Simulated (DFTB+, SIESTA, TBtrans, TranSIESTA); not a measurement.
## CO in line between two Ag chains (relaxed at zero bias, lead layers held): electron transport

Which level of theory is enough for the transmission of CO in line between two Ag chains (relaxed at zero bias, lead layers held)? The current runs along the third cell vector; the first and last atoms are layers of the leads.

Program: SIESTA 5.4.2, TranSIESTA 5.4.2, TBtrans 5.4.2, DFTB+ 25.1 with libNEGF and DFTB+ 25.1. Level of theory: PBE, numerical atomic orbitals (DZP), PseudoDojo norm-conserving files converted to PSML; other levels are named step by step, in the first sound run; inputs show where later runs differ. Results are calculated unless marked as measured.

## 1. The starting structure

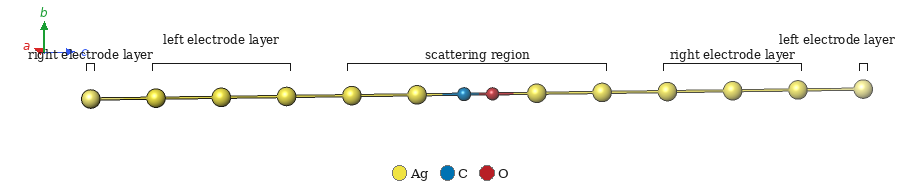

The starting structure, seen from the side, with the c axis across the page (silver yellow, carbon blue, oxygen red). Some periodic images of atoms are drawn too.

The cell holds 12 atoms: 10 Ag, 1 C and 1 O. Its edges and angles: a = 9.000 Å, b = 9.000 Å, c = 28.818 Å, α = 90.0°, β = 90.0°, γ = 90.0°. Regions: left electrode layer, 3 atoms (3 Ag); scattering region, 6 atoms (4 Ag, 1 C and 1 O); right electrode layer, 3 atoms (3 Ag). Vacuum lies along a and b. The structure's axis is c.

As a file:

```cif
data_structure
_symmetry_space_group_name_H-M 'P 1'
_symmetry_Int_Tables_number 1
_cell_length_a 9.0000
_cell_length_b 9.0000
_cell_length_c 28.8183
_cell_angle_alpha 90.000
_cell_angle_beta 90.000
_cell_angle_gamma 90.000
_cell_volume 2334.28
loop_
_atom_site_label
_atom_site_type_symbol
_atom_site_fract_x
_atom_site_fract_y
_atom_site_fract_z
_atom_site_occupancy
Ag1 Ag 0.50000 0.50000 0.04615 1
Ag2 Ag 0.50000 0.50000 0.13845 1
Ag3 Ag 0.50000 0.50000 0.23076 1
Ag4 Ag 0.50000 0.50000 0.32306 1
Ag5 Ag 0.50000 0.50000 0.41536 1
C6 C 0.50000 0.50000 0.48178 1
O7 O 0.50000 0.50000 0.52204 1
Ag8 Ag 0.50000 0.50000 0.58464 1
Ag9 Ag 0.50000 0.50000 0.67694 1
Ag10 Ag 0.50000 0.50000 0.76924 1
Ag11 Ag 0.50000 0.50000 0.86155 1
Ag12 Ag 0.50000 0.50000 0.95385 1
```

## 2. Relaxing the channel

The cell was put together by a script, and a conductance hangs on how the channel binds, so the channel relaxes first, in a cell of fixed length. The input lists the atoms that are held; the electrode layers are among them, since they must match the electrode run.

RELAX.fdf

```
SystemLabel RELAX
NumberOfAtoms 12
NumberOfSpecies 3
%block ChemicalSpeciesLabel
  1 47 Ag
  2 6 C
  3 8 O
%endblock ChemicalSpeciesLabel
LatticeConstant 1.0 Ang
%block LatticeVectors
  9.000000 0.000000 0.000000
  0.000000 9.000000 0.000000
  0.000000 0.000000 28.818300
%endblock LatticeVectors
AtomicCoordinatesFormat Ang
%block AtomicCoordinatesAndAtomicSpecies
  4.500000 4.500000 1.330000 1
  4.500000 4.500000 3.990000 1
  4.500000 4.500000 6.650000 1
  4.500000 4.500000 9.310000 1
  4.500000 4.500000 11.970000 1
  4.500000 4.500000 13.884200 2
  4.500000 4.500000 15.044200 3
  4.500000 4.500000 16.848300 1
  4.500000 4.500000 19.508300 1
  4.500000 4.500000 22.168300 1
  4.500000 4.500000 24.828300 1
  4.500000 4.500000 27.488300 1
%endblock AtomicCoordinatesAndAtomicSpecies
XC.Functional GGA
XC.Authors PBE
PAO.BasisSize DZP
PAO.EnergyShift 0.01 Ry
PAO.SplitNorm 0.15
Mesh.Cutoff 300 Ry
ElectronicTemperature 800 K
Spin non-polarized
MaxSCFIterations 100
SCF.MustConverge false
SCF.DM.Tolerance 0.0002
SCF.H.Tolerance 0.002 eV
SCF.Mixer.Method Pulay
SCF.Mixer.Weight 0.1
SCF.Mixer.History 10
WriteMullikenPop 1
%block kgrid.MonkhorstPack
  1 0 0 0.0
  0 1 0 0.0
  0 0 4 0.0
%endblock kgrid.MonkhorstPack
MD.TypeOfRun Broyden
MD.Steps 40
MD.MaxForceTol 0.05 eV/Ang
MD.MaxDispl 0.15 Ang
Geometry.Must.Converge false
WriteForces true
WriteMDXmol true
%block Geometry.Constraints
  atom [1 -- 3]
  atom [10 -- 12]
%endblock Geometry.Constraints
```

Run with:

```
$ OMP_NUM_THREADS=1 mpirun -n 2 siesta RELAX.fdf > relax.out
```

Output:

```text
[set-up: chosen lines alone; mixer, timer, moment and ruler lines and repeats of a warning are left out throughout]
                           *  WELCOME TO SIESTA  *
reinit: Reading from file RELAX.fdf
reinit: System Label: RELAX
Semicore shell(s) with  8 electrons included in the valence for Ag
%block PAO.Basis                 # Define Basis set
# WARNING: This information might be incomplete!
Ag                    5                    # Species label, number of l-shells
 n=4   0   1                         # n, l, Nzeta
   2.481
   1.000
 n=5   0   2                         # n, l, Nzeta
   6.899      5.057
   1.000      1.000
 n=4   1   1                         # n, l, Nzeta
   2.799
   1.000
 n=5   1   1                         # n, l, Nzeta
   6.899
   1.000
 n=4   2   2                         # n, l, Nzeta
   4.369      2.859
   1.000      1.000
C                     2                    # Species label, number of l-shells
 n=2   0   2                         # n, l, Nzeta
   4.484      3.048
   1.000      1.000
 n=2   1   2 P   1                   # n, l, Nzeta, Polarization, NzetaPol
   5.436      3.692
   1.000      1.000
O                     2                    # Species label, number of l-shells
 n=2   0   2                         # n, l, Nzeta
   3.532      2.299
   1.000      1.000
 n=2   1   2 P   1                   # n, l, Nzeta, Polarization, NzetaPol
   4.300      2.782
   1.000      1.000
%endblock PAO.Basis
siesta: System type = chain
initatomlists: Number of atoms, orbitals, and projectors:     12   216   201
redata: Spin configuration                          = none
redata: Mesh Cutoff                                 =   300.0000 Ry
redata: Max. number of SCF Iter                     =      100
Total number of electrons:   200.000000
siesta: k-grid: Number of k-points = 3
  [ 1 -- 3 ]
  [ 10 -- 12 ]
                        Begin Broyden opt. move =      0
Attempting to read DM from file... Failed...
InitMesh: MESH = 96 x 96 x 320 = 2949120
InitMesh: Mesh cutoff (required, used) =   300.000   314.456 Ry
[...]
iscf     Eharris(eV)        E_KS(eV)     FreeEng(eV)     dDmax    Ef(eV) dHmax(eV)
   scf:    1   -42562.501252   -42694.273278   -42694.577251  1.741188 -2.134270 28.606849
   scf:    2   -42776.790335   -42743.351854   -42743.403976  0.916394 -2.951622 14.742480
   scf:    3   -42761.420302   -42754.239703   -42754.265799  0.434048 -3.300822  5.883686
   scf:    4   -42758.943200   -42756.912267   -42756.938998  0.196284 -3.515284  2.889153
   scf:    5   -42757.809504   -42757.742967   -42757.806004  0.221512 -3.819678  1.216193
   scf:    6   -42757.882731   -42757.828151   -42757.890566  0.030573 -3.785305  0.472733
   scf:    7   -42757.808025   -42757.827453   -42757.904735  0.018196 -3.799458  0.449414
   scf:    8   -42757.832653   -42757.841988   -42757.900146  0.021816 -3.769408  0.614898
   scf:    9   -42757.843672   -42757.843682   -42757.908355  0.008955 -3.788073  0.384850
   scf:   10   -42757.825554   -42757.837154   -42757.912563  0.011714 -3.813528  0.078171
   scf:   11   -42757.836751   -42757.837348   -42757.912926  0.006188 -3.812121  0.099937
   scf:   12   -42757.839096   -42757.838250   -42757.913159  0.000883 -3.814162  0.066878
[... 258 or more further cycles, with the geometry moves between them ...]
   scf:    3   -42759.142470   -42759.083560   -42759.134878  0.053742 -3.821662  0.078054
   scf:    4   -42759.082445   -42759.083024   -42759.134997  0.000716 -3.822450  0.036983
   scf:    5   -42759.081621   -42759.082343   -42759.135027  0.000810 -3.823283  0.007618
   scf:    6   -42759.082617   -42759.082481   -42759.135029  0.000273 -3.823098  0.003265
   scf:    7   -42759.082375   -42759.082428   -42759.135030  0.000073 -3.823129  0.000987
SCF Convergence by DM+H criterion
max |DM_out - DM_in|         :     0.0000729538
max |H_out - H_in|      (eV) :     0.0009865557
SCF cycle converged after 7 iterations
[...]
siesta: E_KS(eV) =           -42759.0824
[...]
Max    0.116219    constrained
[...]
Begin Broyden opt. move =     21
[...]
InitMesh: MESH = 96 x 96 x 320 = 2949120
InitMesh: Mesh cutoff (required, used) =   300.000   314.456 Ry
[...]
iscf     Eharris(eV)        E_KS(eV)     FreeEng(eV)     dDmax    Ef(eV) dHmax(eV)
   scf:    1   -42759.096538   -42759.085124   -42759.133433  0.005370 -3.817324  0.242533
   scf:    2   -42758.120214   -42758.751559   -42758.855870  0.051133 -3.877500  2.701213
   scf:    3   -42759.147271   -42759.084251   -42759.134921  0.049025 -3.820134  0.082293
   scf:    4   -42759.080982   -42759.082743   -42759.135080  0.001828 -3.822114  0.019919
   scf:    5   -42759.083200   -42759.082976   -42759.135098  0.000471 -3.821825  0.005240
   scf:    6   -42759.083168   -42759.083073   -42759.135099  0.000151 -3.821690  0.002499
   scf:    7   -42759.082995   -42759.083034   -42759.135099  0.000050 -3.821704  0.001118
SCF Convergence by DM+H criterion
max |DM_out - DM_in|         :     0.0000497031
max |H_out - H_in|      (eV) :     0.0011178749
SCF cycle converged after 7 iterations
[...]
siesta: E_KS(eV) =           -42759.0830
[...]
Max    0.007683    constrained
[...]
outcoor: Relaxed atomic coordinates (Ang):
[...]
siesta: Final energy (eV):
siesta:  Band Struct. =   -6211.719972
siesta:       Kinetic =   14919.694668
siesta:       Hartree =   32457.172628
siesta:         Edftu =       0.000000
siesta:       Eso     =       0.000000
siesta:    Ext. field =       0.000000
siesta:         Exch. =   -6126.103066
siesta:         Corr. =    -346.820318
siesta:     Bulk bias =       0.000000
siesta:   Exch.-corr. =   -6472.923385
siesta:  Ion-electron =  -80583.897096
siesta:       Ion-ion =   -3079.129849
siesta:       Ekinion =       0.000000
siesta: D3 dispersion =       0.000000
siesta:         Total =  -42759.083034
siesta:         Fermi =      -3.821704
siesta: Atomic forces (eV/Ang):
siesta:      1    0.000000    0.000000   -0.166604
siesta:      2   -0.000000    0.000000    0.203755
siesta:      3    0.000000   -0.000000   -0.927856
siesta:      4   -0.000000   -0.000000    0.000231
siesta:      5    0.000000    0.000000    0.001405
siesta:      6   -0.000000   -0.000000   -0.007683
siesta:      7    0.000000    0.000000    0.006135
siesta:      8    0.000000   -0.000000   -0.000725
siesta:      9   -0.000000    0.000000   -0.000690
siesta:     10   -0.000000   -0.000000    0.933329
siesta:     11    0.000000    0.000000   -0.188699
siesta:     12   -0.000000   -0.000000    0.162474
siesta: ----------------------------------------
siesta:    Tot   -0.000000   -0.000000    0.015072
[...]
WARNING: BASIS_ENTHALPY and BASIS_HARRIS_ENTHALPY files are deprecated. They will be removed in future releases.
[...]
Mulliken Atomic Populations:
Atom #   charge [q] valence [e]  Species
     1    -0.000106   19.000106  Ag
     2    -0.010230   19.010230  Ag
     3     0.002536   18.997464  Ag
     4    -0.089379   19.089379  Ag
     5     0.015242   18.984758  Ag
     6    -0.147993    4.147993  C
     7     0.301770    5.698230  O
     8     0.030100   18.969900  Ag
     9    -0.091448   19.091448  Ag
    10    -0.005619   19.005619  Ag
    11    -0.003097   19.003097  Ag
    12    -0.001775   19.001775  Ag
--------------------
 Total    -0.000000
[...]
Job completed
Job completed
```

Wall time 10 min (2 MPI ranks of Intel Xeon Platinum 8259CL at 2.50GHz (Skylake/Cascade Lake), shared host); peak memory 0.84 GiB.

The steps of the relaxation:

| step | energy less that of the first step (eV) |
| --- | --- |
| 1 | 0.0000 |
| 2 | -0.6233 |
| 3 | -0.7390 |
| 4 | -1.0135 |
| 5 | -1.1068 |
| 6 | -1.2186 |
| 7 | -1.2003 |
| 8 | -1.0620 |
| 9 | -1.2252 |
| 10 | -1.1832 |
| 11 | -1.1197 |
| 12 | -1.2278 |
| 13 | -1.1512 |
| 14 | -1.2353 |
| 15 | -1.2359 |
| 16 | -1.2120 |
| 17 | -1.2433 |
| 18 | -1.2365 |
| 19 | -1.2294 |
| 20 | -1.2418 |
| 21 | -1.2424 |

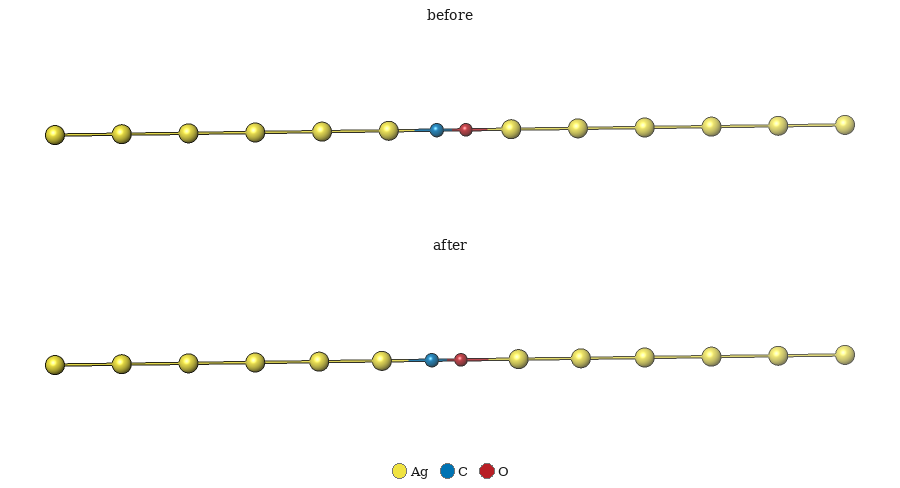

The structure before and after the relaxation, drawn at the same scale.

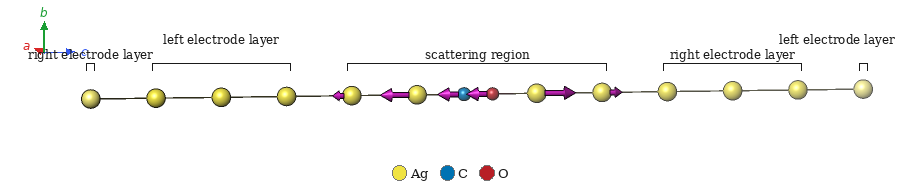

Displacements in the relaxation, exaggerated; the longest in the cell stands for 0.29 Å. Some periodic images of atoms are drawn too.

The atoms that moved most (Å):

| atom | dx | dy | dz | length |
| --- | --- | --- | --- | --- |
| Ag8 | 0.000 | 0.000 | 0.295 | 0.295 |
| Ag5 | 0.000 | 0.000 | -0.276 | 0.276 |
| C6 | 0.000 | 0.000 | -0.200 | 0.200 |
| O7 | 0.000 | 0.000 | -0.198 | 0.198 |
| Ag9 | 0.000 | 0.000 | 0.118 | 0.118 |
| Ag4 | 0.000 | 0.000 | -0.111 | 0.111 |

Final coordinates:

```xyz
12
Lattice="9.0000 0.0000 0.0000 0.0000 9.0000 0.0000 0.0000 0.0000 28.8183" Properties=species:S:1:pos:R:3
Ag    4.5000    4.5000    1.3300
Ag    4.5000    4.5000    3.9900
Ag    4.5000    4.5000    6.6500
Ag    4.5000    4.5000    9.1985
Ag    4.5000    4.5000   11.6943
C     4.5000    4.5000   13.6841
O     4.5000    4.5000   14.8463
Ag    4.5000    4.5000   17.1431
Ag    4.5000    4.5000   19.6264
Ag    4.5000    4.5000   22.1683
Ag    4.5000    4.5000   24.8283
Ag    4.5000    4.5000   27.4883
```

This step gave:

```
free energy                            : -42759.1351 eV
Fermi energy                           : -3.822 eV
orbitals                               : 216
largest force component on a free atom : 0.007683 eV/Å
geometry steps                         : 22
```

The path lists 21 of the run's 22 geometries; the energy of the last one is missing from the table. From the first geometry to the last the energy changes by -1.24 eV.

## 3. One principal layer of the lead

This step: PBE, numerical atomic orbitals (DZP), PseudoDojo norm-conserving files converted to PSML; periodic bulk run (SIESTA 5.4.2).

System of this step: principal layer of the lead. The cell holds 3 atoms: 3 Ag. Its edges and angles: a = 9.000 Å, b = 9.000 Å, c = 7.980 Å, α = 90.0°, β = 90.0°, γ = 90.0°. Vacuum lies along a and b. The structure's axis is c.

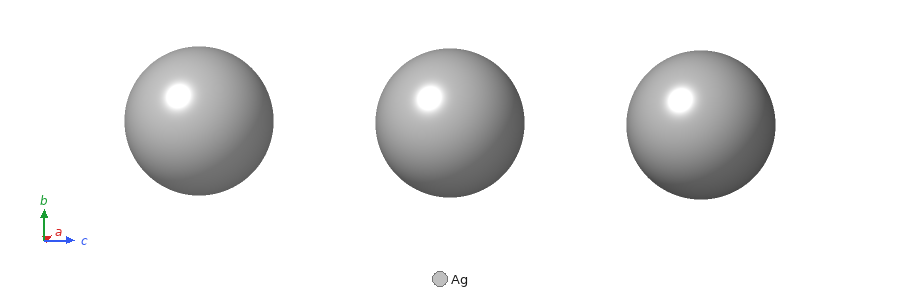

The cell of this step (silver light grey).

The half-infinite leads enter through self-energies, which come from the Hamiltonian of one bulk principal layer. This run also gives the lead's Fermi level, to which the junction is matched.

ELEC.fdf

```
SystemLabel ELEC
NumberOfAtoms 3
NumberOfSpecies 3
%block ChemicalSpeciesLabel
  1 47 Ag
  2 6 C
  3 8 O
%endblock ChemicalSpeciesLabel
LatticeConstant 1.0 Ang
%block LatticeVectors
  9.000000 0.000000 0.000000
  0.000000 9.000000 0.000000
  0.000000 0.000000 7.980000
%endblock LatticeVectors
AtomicCoordinatesFormat Ang
%block AtomicCoordinatesAndAtomicSpecies
  4.500000 4.500000 1.330000 1
  4.500000 4.500000 3.990000 1
  4.500000 4.500000 6.650000 1
%endblock AtomicCoordinatesAndAtomicSpecies
XC.Functional GGA
XC.Authors PBE
PAO.BasisSize DZP
PAO.EnergyShift 0.01 Ry
PAO.SplitNorm 0.15
Mesh.Cutoff 300 Ry
ElectronicTemperature 300 K
Spin non-polarized
MaxSCFIterations 200
SCF.MustConverge true
SCF.DM.Tolerance 0.0001
SCF.H.Tolerance 0.001 eV
SCF.Mixer.Method Pulay
SCF.Mixer.Weight 0.1
SCF.Mixer.History 10
WriteMullikenPop 1
%block kgrid.MonkhorstPack
  1 0 0 0.0
  0 1 0 0.0
  0 0 38 0.0
%endblock kgrid.MonkhorstPack
Diag.ParallelOverK true
TS.HS.Save true
TS.DE.Save true
```

Run with:

```
$ OMP_NUM_THREADS=1 mpirun -n 2 siesta ELEC.fdf > dzp.lead.out
```

Output:

```text
[set-up: chosen lines alone; mixer, timer, moment and ruler lines and repeats of a warning are left out throughout]
                           *  WELCOME TO SIESTA  *
reinit: Reading from file ELEC.fdf
reinit: System Label: ELEC
Semicore shell(s) with  8 electrons included in the valence for Ag
%block PAO.Basis                 # Define Basis set
# WARNING: This information might be incomplete!
Ag                    5                    # Species label, number of l-shells
 n=4   0   1                         # n, l, Nzeta
   2.481
   1.000
 n=5   0   2                         # n, l, Nzeta
   6.899      5.057
   1.000      1.000
 n=4   1   1                         # n, l, Nzeta
   2.799
   1.000
 n=5   1   1                         # n, l, Nzeta
   6.899
   1.000
 n=4   2   2                         # n, l, Nzeta
   4.369      2.859
   1.000      1.000
C                     2                    # Species label, number of l-shells
 n=2   0   2                         # n, l, Nzeta
   4.484      3.048
   1.000      1.000
 n=2   1   2 P   1                   # n, l, Nzeta, Polarization, NzetaPol
   5.436      3.692
   1.000      1.000
O                     2                    # Species label, number of l-shells
 n=2   0   2                         # n, l, Nzeta
   3.532      2.299
   1.000      1.000
 n=2   1   2 P   1                   # n, l, Nzeta, Polarization, NzetaPol
   4.300      2.782
   1.000      1.000
%endblock PAO.Basis
siesta: System type = chain
initatomlists: Number of atoms, orbitals, and projectors:      3    57    54
redata: Spin configuration                          = none
redata: Mesh Cutoff                                 =   300.0000 Ry
redata: Max. number of SCF Iter                     =      200
Total number of electrons:    57.000000
siesta: k-grid: Number of k-points = 20
Attempting to read DM from file... Failed...
InitMesh: MESH = 96 x 96 x 90 = 829440
InitMesh: Mesh cutoff (required, used) =   300.000   314.456 Ry
[...]
iscf     Eharris(eV)        E_KS(eV)     FreeEng(eV)     dDmax    Ef(eV) dHmax(eV)
   scf:    1   -12604.166376   -12630.587308   -12630.607920  1.592532 -2.130431 16.119128
   scf:    2   -12648.560382   -12640.744767   -12640.755525  0.779220 -3.217904  8.813787
   scf:    3   -12646.080215   -12643.832793   -12643.835399  0.339302 -3.734324  3.520562
   scf:    4   -12644.608542   -12644.356165   -12644.358676  0.166562 -4.059641  0.252267
   scf:    5   -12644.359200   -12644.357810   -12644.360325  0.007022 -4.098247  0.123864
   scf:    6   -12644.358644   -12644.358307   -12644.360826  0.005662 -4.130883  0.020474
   scf:    7   -12644.358333   -12644.358324   -12644.360843  0.001091 -4.134636  0.000817
mix: Pulay -- inversion failed, > SVD [rank/size] 4 / 6
   scf:    8   -12644.358324   -12644.358324   -12644.360843  0.000018 -4.134666  0.000463
SCF Convergence by DM+H criterion
max |DM_out - DM_in|         :     0.0000178930
max |H_out - H_in|      (eV) :     0.0004628689
SCF cycle converged after 8 iterations
[...]
siesta: E_KS(eV) =           -12644.3583
[...]
Max    0.000000    constrained
[...]
siesta: Final energy (eV):
siesta:  Band Struct. =   -1810.823449
siesta:       Kinetic =    4360.586715
siesta:       Hartree =    9395.988394
siesta:         Edftu =       0.000000
siesta:       Eso     =       0.000000
siesta:    Ext. field =       0.000000
siesta:         Exch. =   -1791.401991
siesta:         Corr. =    -100.484602
siesta:     Bulk bias =       0.000000
siesta:   Exch.-corr. =   -1891.886593
siesta:  Ion-electron =  -23379.978572
siesta:       Ion-ion =   -1129.068267
siesta:       Ekinion =       0.000000
siesta: D3 dispersion =       0.000000
siesta:         Total =  -12644.358324
siesta:         Fermi =      -4.134666
[...]
WARNING: BASIS_ENTHALPY and BASIS_HARRIS_ENTHALPY files are deprecated. They will be removed in future releases.
[...]
Mulliken Atomic Populations:
Atom #   charge [q] valence [e]  Species
     1     0.000000   19.000000  Ag
     2     0.000000   19.000000  Ag
     3    -0.000000   19.000000  Ag
--------------------
 Total     0.000000
[...]
Job completed
Job completed
```

It took 9.8 s on 2 MPI ranks; peak memory 0.46 GiB.

This step gave:

| Item | Value |
| --- | --- |
| free energy | -12644.3608 eV |
| Fermi energy | -4.135 eV |
| orbitals | 57 |
| largest coupling past the next principal layer | 0 eV |

SIESTA lists orbital radii in bohr. The longest on the lead's atoms, 6.90 bohr, is 3.65 Å, so two such orbitals overlap up to 7.30 Å; the nearest atoms of layers two apart are 10.64 Å apart. The projectors of the pseudopotentials let the Hamiltonian reach a little farther than the overlap.

A principal layer may touch only the next one. The stored Hamiltonian has no element past the next layer.

(Part 1 of 5 ends here.)

[Logs are printed without paths, hosts, clocks, repeated set-up lines and the standing remarks that a program may print on its own settings, such as how far it seeks lower states.]

[Hosts, paths, dates, database ids (printed as entryN), source tags and the programs' standing remarks are cut or masked in the printed files.]

[The hand estimate by Mott's formula is printed only where it lies within 25 % of the full integral.]
